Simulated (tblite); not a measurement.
Geometry relaxation of CH10FNSi3

- system: CH10FNSi3
- method: GFN2-xTB geometry optimisation, gas phase (tblite 0.8.0)

It belongs to a series of runs on one base structure; here: constitutional isomer.

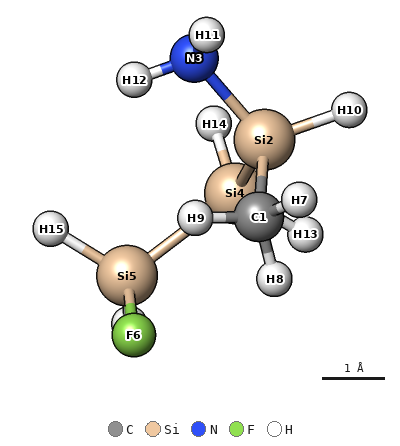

**Figure 1.** The input geometry (ball-and-stick view, seen at an oblique angle; atoms are numbered from 1 in the order of the input).

### Input file
```
{"job": {"kind": "relax", "xc": "GFN2-xTB", "basis": "xTB"}, "charge": 0, "multiplicity": 1}
C     -1.407800     1.264900    -0.579000
Si    -1.134400    -0.544300    -0.227000
N     -1.563500    -0.846900     1.502600
Si     0.967700    -1.165500    -0.628700
Si     2.467300     0.284900     0.146000
F      1.942700     1.842100    -0.223000
H     -2.480600     1.475300    -0.835700
H     -0.758200     1.646400    -1.385000
H     -1.195600     1.849600     0.348700
H     -2.026800    -1.286300    -1.134000
H     -2.550800    -0.500800     1.698900
H     -0.960200    -0.287700     2.145800
H      1.173300    -1.424800    -2.042000
H      1.176400    -2.445300     0.108100
H      2.596300     0.184500     1.608300
H      3.746300    -0.037200    -0.515400
```

The first line tells a small driver script what to run in tblite; the rest is the geometry in Å.

Hardware: 1 CPU thread, shared host.

Command:
```bash
OMP_NUM_THREADS=1 python <driver script> task.json out
```

### Log
```
step      E/eV     max force
  0    -547.23532    1.927
  1    -547.46568    0.998
  2    -547.54691    0.568
  3    -547.57900    0.609
  4    -547.68964    0.782
  5    -547.74361    0.655
  6    -547.78563    0.517
  7    -547.80550    0.365
  8    -547.82309    0.309
  9    -547.83353    0.321
 10    -547.84535    0.307
 11    -547.85464    0.209
 12    -547.86163    0.238
 13    -547.86671    0.197
 14    -547.87104    0.146
 15    -547.87417    0.121
 16    -547.87629    0.131
 17    -547.87831    0.149
 18    -547.88071    0.148
 19    -547.88331    0.134
 20    -547.88554    0.139
 21    -547.88715    0.106
 22    -547.88849    0.103
 23    -547.88984    0.115
 24    -547.89110    0.089
 25    -547.89211    0.083
 26    -547.89299    0.086
 27    -547.89391    0.086
 28    -547.89482    0.084
 29    -547.89554    0.075
 30    -547.89613    0.077
 31    -547.89673    0.072
 32    -547.89736    0.070
 33    -547.89793    0.067
 34    -547.89839    0.057
 35    -547.89879    0.065
 36    -547.89918    0.058
 37    -547.89947    0.039
 38    -547.89963    0.033
 39    -547.89975    0.032
 40    -547.89993    0.045
 41    -547.90024    0.055
 42    -547.90067    0.059
 43    -547.90106    0.048
 44    -547.90135    0.043
 45    -547.90164    0.060
 46    -547.90207    0.082
 47    -547.90268    0.085
 48    -547.90338    0.066
 49    -547.90402    0.059
 50    -547.90460    0.065
 51    -547.90526    0.080
 52    -547.90609    0.073
 53    -547.90687    0.053
 54    -547.90658    0.113
 55    -547.90763    0.053
 56    -547.90800    0.051
 57    -547.91074    0.124
 58    -547.91131    0.100
 59    -547.91225    0.079
 60    -547.91279    0.091
 61    -547.91388    0.097
 62    -547.91469    0.102
 63    -547.91450    0.153
 64    -547.91550    0.041
 65    -547.91575    0.038
 66    -547.91714    0.108
 67    -547.91781    0.079
 68    -547.91844    0.057
 69    -547.91897    0.082
 70    -547.91929    0.033
 71    -547.91941    0.030
 72    -547.91957    0.027
 73    -547.91967    0.024
 74    -547.91990    0.031
 75    -547.92003    0.043
 76    -547.92021    0.031
 77    -547.92030    0.017
 78    -547.92034    0.017
 79    -547.92039    0.019
 80    -547.92048    0.028
 81    -547.92061    0.042
 82    -547.92078    0.044
 83    -547.92092    0.034
 84    -547.92102    0.021
 85    -547.92109    0.027
 86    -547.92118    0.038
 87    -547.92129    0.037
 88    -547.92142    0.037
 89    -547.92156    0.037
 90    -547.92170    0.037
 91    -547.92186    0.052
 92    -547.92206    0.052
 93    -547.92224    0.033
 94    -547.92237    0.029
 95    -547.92245    0.027
 96    -547.92254    0.028
 97    -547.92267    0.034
 98    -547.92286    0.038
 99    -547.92302    0.033
100    -547.92311    0.020
101    -547.92316    0.020
102    -547.92321    0.027
103    -547.92328    0.024
104    -547.92348    0.015
105    -547.92353    0.017
106    -547.92357    0.019
107    -547.92362    0.020
108    -547.92373    0.025
109    -547.92391    0.030
110    -547.92417    0.033
111    -547.92443    0.033
112    -547.92462    0.028
113    -547.92478    0.025
114    -547.92500    0.033
115    -547.92539    0.049
116    -547.92602    0.069
117    -547.92687    0.070
118    -547.92796    0.076
119    -547.92683    0.204
120    -547.92915    0.089
121    -547.92955    0.040
122    -547.93001    0.043
123    -547.93087    0.064
124    -547.93117    0.054
125    -547.93176    0.045
126    -547.93216    0.046
127    -547.93280    0.058
128    -547.93349    0.055
129    -547.93360    0.146
130    -547.93468    0.063
131    -547.93511    0.051
132    -547.93539    0.041
133    -547.93574    0.049
134    -547.93672    0.059
135    -547.93756    0.090
136    -547.93870    0.096
137    -547.93940    0.082
138    -547.93973    0.080
139    -547.94047    0.051
140    -547.94073    0.053
141    -547.94105    0.032
142    -547.94135    0.037
143    -547.94176    0.043
144    -547.94210    0.040
145    -547.94248    0.043
146    -547.94276    0.041
147    -547.94308    0.045
148    -547.94356    0.054
149    -547.94427    0.067
150    -547.94525    0.084
151    -547.94650    0.110
152    -547.94811    0.122
153    -547.94974    0.112
154    -547.94568    0.379
155    -547.95166    0.072
156    -547.95246    0.059
157    -547.95427    0.145
158    -547.95530    0.085
159    -547.95604    0.052
160    -547.95756    0.055
161    -547.95802    0.052
162    -547.95846    0.048
163    -547.95869    0.053
164    -547.95887    0.038
165    -547.95904    0.036
166    -547.95927    0.036
167    -547.95949    0.039
168    -547.95973    0.033
169    -547.95992    0.036
170    -547.96008    0.041
171    -547.96021    0.036
172    -547.96032    0.027
173    -547.96041    0.020
174    -547.96049    0.022
175    -547.96057    0.022
176    -547.96064    0.021
177    -547.96072    0.022
178    -547.96079    0.025
179    -547.96086    0.022
180    -547.96093    0.018
181    -547.96100    0.024
182    -547.96108    0.026
183    -547.96118    0.030
184    -547.96128    0.031
185    -547.96139    0.021
186    -547.96147    0.020
187    -547.96153    0.021
188    -547.96158    0.015
189    -547.96162    0.014
190    -547.96166    0.016
191    -547.96171    0.018
192    -547.96177    0.019
193    -547.96182    0.016
194    -547.96187    0.015
195    -547.96191    0.013
196    -547.96193    0.011
197    -547.96195    0.008
```

### Trajectory as extended XYZ (Å, eV, eV/Å), 7 of the 198 frames kept, from step=0 to step=197
```
16
Properties=species:S:1:pos:R:3:forces:R:3 step=0 energy=-547.23532
C    -1.4078    1.2649   -0.5790   -0.6590   1.4960   0.0780
Si   -1.1344   -0.5443   -0.2270   -1.3580  -0.6980   1.1760
N    -1.5635   -0.8469    1.5026   -0.7830   1.4770  -0.3090
Si    0.9677   -1.1655   -0.6287    0.0740  -1.2210   0.1510
Si    2.4673    0.2849    0.1460    0.5640   1.1900   0.0520
F     1.9427    1.8421   -0.2230    0.7120  -1.3470   0.4310
H    -2.4806    1.4753   -0.8357    1.0510  -0.0670   0.0990
H    -0.7582    1.6464   -1.3850   -0.4910  -0.0670   0.4390
H    -1.1956    1.8496    0.3487   -0.0730  -0.2360  -0.8380
H    -2.0268   -1.2863   -1.1340   -0.2360  -0.0650   0.2580
H    -2.5508   -0.5008    1.6989    1.5520  -0.7160  -0.2330
H    -0.9602   -0.2877    2.1458   -0.6060  -0.7290  -0.6630
H     1.1733   -1.4248   -2.0420    0.0760  -0.1840  -0.3240
H     1.1764   -2.4453    0.1081    0.1200   0.1920  -0.3240
H     2.5963    0.1845    1.6083    0.1040   0.3950  -0.2340
H     3.7463   -0.0372   -0.5154   -0.0450   0.5810   0.2410
16
Properties=species:S:1:pos:R:3:forces:R:3 step=33 energy=-547.89793
C    -1.4420    1.3572   -0.6619    0.0020  -0.0050  -0.0220
Si   -1.2588   -0.4900   -0.2073   -0.0050  -0.0480   0.0030
N    -1.6141   -0.8639    1.4477    0.0150   0.0290  -0.0140
Si    0.9242   -1.2020   -0.5680    0.0250  -0.0170   0.0400
Si    2.5845    0.2232    0.1809   -0.0050   0.0110   0.0010
F     2.0712    1.7171   -0.1928    0.0240   0.0050   0.0140
H    -2.4693    1.6132   -0.9042   -0.0390   0.0280   0.0470
H    -0.8385    1.6227   -1.5241    0.0310  -0.0050  -0.0260
H    -1.1258    1.9978    0.1573    0.0020   0.0120  -0.0060
H    -2.3093   -1.2269   -0.9286   -0.0090  -0.0160  -0.0080
H    -2.5592   -0.7582    1.7818    0.0160  -0.0020  -0.0120
H    -0.9755   -0.5535    2.1628   -0.0120  -0.0090   0.0080
H     1.1429   -1.4453   -2.0082   -0.0090  -0.0050   0.0110
H     1.1906   -2.5186    0.0443   -0.0030   0.0290  -0.0290
H     2.7546    0.3288    1.6330    0.0090  -0.0030  -0.0310
H     3.9168    0.2074   -0.4241   -0.0420  -0.0040   0.0230
16
Properties=species:S:1:pos:R:3:forces:R:3 step=66 energy=-547.91714
C    -1.4578    1.3269   -0.7051    0.0110   0.0720  -0.0330
Si   -1.2764   -0.5119   -0.2217   -0.0260   0.0300   0.0420
N    -1.6554   -0.8605    1.4336    0.0270   0.0110  -0.0190
Si    0.9311   -1.1527   -0.5487    0.0350  -0.0920  -0.0020
Si    2.6027    0.2394    0.2340    0.0270  -0.0120   0.0050
F     2.1441    1.7668   -0.0647   -0.0250  -0.0010   0.0120
H    -2.4627    1.7034   -0.5151    0.0890  -0.0230  -0.0230
H    -1.2453    1.4772   -1.7630   -0.0410   0.0090   0.1000
H    -0.7615    1.9525   -0.1458   -0.0680  -0.0310  -0.0560
H    -2.3135   -1.2597   -0.9529    0.0100  -0.0140   0.0120
H    -2.6038   -0.7458    1.7553    0.0200   0.0000  -0.0200
H    -1.0227   -0.5601    2.1581   -0.0110  -0.0060  -0.0110
H     1.1721   -1.3600   -1.9922   -0.0150  -0.0060   0.0170
H     1.2112   -2.4838    0.0305   -0.0110   0.0530  -0.0310
H     2.8090    0.2725    1.6831   -0.0080   0.0090   0.0010
H     3.9213    0.2047   -0.3968   -0.0150   0.0000   0.0070
16
Properties=species:S:1:pos:R:3:forces:R:3 step=98 energy=-547.92286
C    -1.4685    1.3380   -0.7356    0.0270   0.0040  -0.0090
Si   -1.2573   -0.4959   -0.2449    0.0020  -0.0160   0.0200
N    -1.5876   -0.8309    1.4223   -0.0030   0.0050   0.0210
Si    0.9390   -1.1856   -0.5667   -0.0180   0.0270  -0.0200
Si    2.5761    0.2164    0.2710    0.0010  -0.0040  -0.0030
F     2.0508    1.7353    0.0376   -0.0010  -0.0110   0.0060
H    -2.4374    1.7237   -0.4282   -0.0050   0.0060  -0.0200
H    -1.3856    1.4779   -1.8101   -0.0140  -0.0040   0.0200
H    -0.7089    1.9629   -0.2715   -0.0020   0.0000  -0.0030
H    -2.3115   -1.2578   -0.9354    0.0020  -0.0090  -0.0020
H    -2.5309   -0.7369    1.7640    0.0000   0.0050  -0.0110
H    -0.9493   -0.4984    2.1272    0.0050  -0.0010  -0.0010
H     1.1951   -1.3867   -2.0068    0.0040  -0.0010   0.0010
H     1.1963   -2.5182    0.0079    0.0010  -0.0030  -0.0040
H     2.7803    0.2075    1.7205    0.0020  -0.0040   0.0020
H     3.8919    0.2577   -0.3628    0.0000   0.0060   0.0040
16
Properties=species:S:1:pos:R:3:forces:R:3 step=131 energy=-547.93511
C    -1.5057    1.2392   -0.9347    0.0200   0.0320  -0.0170
Si   -1.2485   -0.5081   -0.2073   -0.0050   0.0120  -0.0230
N    -1.3518   -0.5994    1.5183    0.0050  -0.0100   0.0060
Si    0.9196   -1.1723   -0.7129    0.0010  -0.0060   0.0280
Si    2.4737    0.1098    0.4269   -0.0020  -0.0390  -0.0080
F     1.7365    1.5274    0.7252   -0.0110   0.0140  -0.0030
H    -2.4667    1.6615   -0.6524   -0.0050   0.0050  -0.0030
H    -1.4602    1.2301   -2.0208   -0.0080   0.0090   0.0240
H    -0.7344    1.9219   -0.5825   -0.0370  -0.0130  -0.0140
H    -2.3865   -1.3345   -0.6391    0.0050  -0.0320  -0.0100
H    -2.2373   -0.4044    1.9568   -0.0180  -0.0010   0.0260
H    -0.6143   -0.2011    2.0776    0.0010   0.0180  -0.0150
H     1.1670   -1.1000   -2.1654    0.0180   0.0240  -0.0070
H     1.2065   -2.5850   -0.4064   -0.0050   0.0070   0.0050
H     2.7714   -0.3336    1.7880    0.0400  -0.0080   0.0300
H     3.7230    0.5574   -0.1827    0.0020  -0.0110  -0.0170
16
Properties=species:S:1:pos:R:3:forces:R:3 step=164 energy=-547.95887
C    -1.6978    1.1531   -1.1105    0.0120  -0.0100   0.0060
Si   -1.2322   -0.4540   -0.1848   -0.0070  -0.0100   0.0000
N    -1.2504   -0.3296    1.5410   -0.0110   0.0020  -0.0020
Si    0.9476   -1.0566   -0.7256   -0.0060  -0.0190  -0.0030
Si    2.5674   -0.0687    0.5919    0.0240   0.0300   0.0000
F     1.7969    1.0997    1.4244    0.0160  -0.0230   0.0030
H    -2.6763    1.5194   -0.8120   -0.0230   0.0060  -0.0060
H    -1.7196    0.9999   -2.1854   -0.0060   0.0110  -0.0120
H    -0.9811    1.9460   -0.9089    0.0040  -0.0050   0.0030
H    -2.3018   -1.4336   -0.4466    0.0310   0.0020  -0.0040
H    -2.1368   -0.2358    2.0115    0.0210   0.0110   0.0010
H    -0.5711    0.2598    1.9969    0.0030  -0.0160  -0.0170
H     1.2640   -0.7229   -2.1305   -0.0260   0.0000   0.0010
H     1.1719   -2.5142   -0.6914   -0.0150   0.0170   0.0100
H     3.1743   -0.8491    1.6680   -0.0090   0.0020   0.0120
H     3.6373    0.6956   -0.0494   -0.0090   0.0000   0.0080
16
Properties=species:S:1:pos:R:3:forces:R:3 step=197 energy=-547.96195
C    -1.7539    1.1260   -1.1494   -0.0020  -0.0010  -0.0020
Si   -1.2295   -0.4385   -0.1822    0.0010   0.0030   0.0000
N    -1.2350   -0.2650    1.5378   -0.0020   0.0010  -0.0010
Si    0.9538   -1.0179   -0.7226   -0.0010   0.0000  -0.0020
Si    2.5954   -0.1023    0.6219    0.0050  -0.0050   0.0040
F     1.8369    0.9652    1.5891   -0.0030   0.0030   0.0000
H    -2.7599    1.4425   -0.8852   -0.0050   0.0000  -0.0020
H    -1.7374    0.9573   -2.2225   -0.0030   0.0000   0.0040
H    -1.0882    1.9606   -0.9413    0.0050  -0.0030   0.0010
H    -2.2635   -1.4610   -0.4147   -0.0030   0.0000  -0.0020
H    -2.1079   -0.0989    2.0126    0.0040   0.0000  -0.0020
H    -0.5104    0.2794    1.9784    0.0000  -0.0020   0.0030
H     1.2638   -0.6432   -2.1177   -0.0020   0.0020  -0.0050
H     1.1545   -2.4782   -0.7343    0.0000  -0.0010   0.0040
H     3.2532   -0.9618    1.6037    0.0040   0.0010   0.0000
H     3.6206    0.7450    0.0148    0.0020   0.0000   0.0010
```

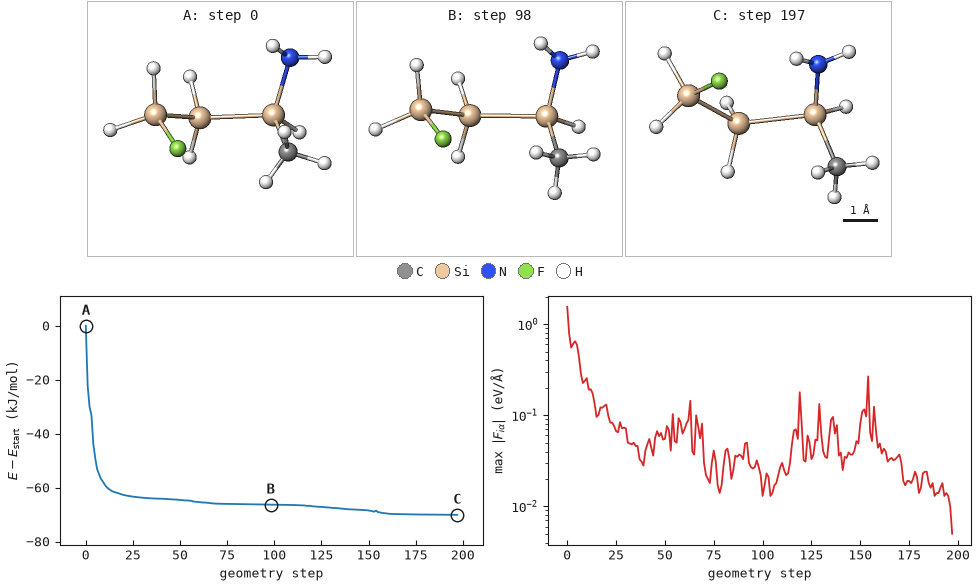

**Figure 2.** Frames of the relaxation (ball-and-stick view, seen at a tilt) above the curves, on which the letters mark them (steps are counted from 0).

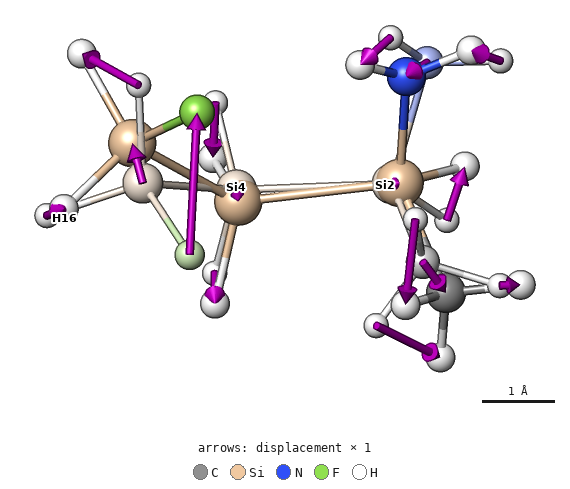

**Figure 3.** Start (faint) and end (solid) with the displacements as pink arrows, at true length (ball-and-stick view, seen at a tilt). The two geometries are laid on each other by the best rigid fit. The energy falls by 70.1 kJ/mol in 197 geometry steps. Largest force component: 1.6 eV/Å at the start, 0.005 eV/Å at the end. F6 moves most after the best rigid fit: 1.99 Å. Largest moves by element: F 1.99 Å, H 1.48 Å, C 0.68 Å, N 0.67 Å, Si 0.59 Å. Among the contacts that change: Si2–Si4 2.228 → 2.323 Å, Si4–Si5 2.225 → 2.311 Å, Si2–N3 1.808 → 1.729 Å, N3–H11 1.064 → 1.007 Å. Among the angles that change: Si4–Si5–H16 106.6° → 119.1°, F6–Si5–H16 111.9° → 101.2°, Si2–N3–H11 110.0° → 119.2°. (Atoms are counted from 1 in the order of the input.)

### Summary

```json
{"quantity": "outcome", "value": "converged"}
{"quantity": "total energy", "value": "−547.9619 eV"}
{"quantity": "wall time", "value": "2.5 s"}
{"quantity": "peak memory", "value": "0.18 GiB"}
```

Hardware used: one thread of Arm Neoverse N1. The machine was shared with other jobs.
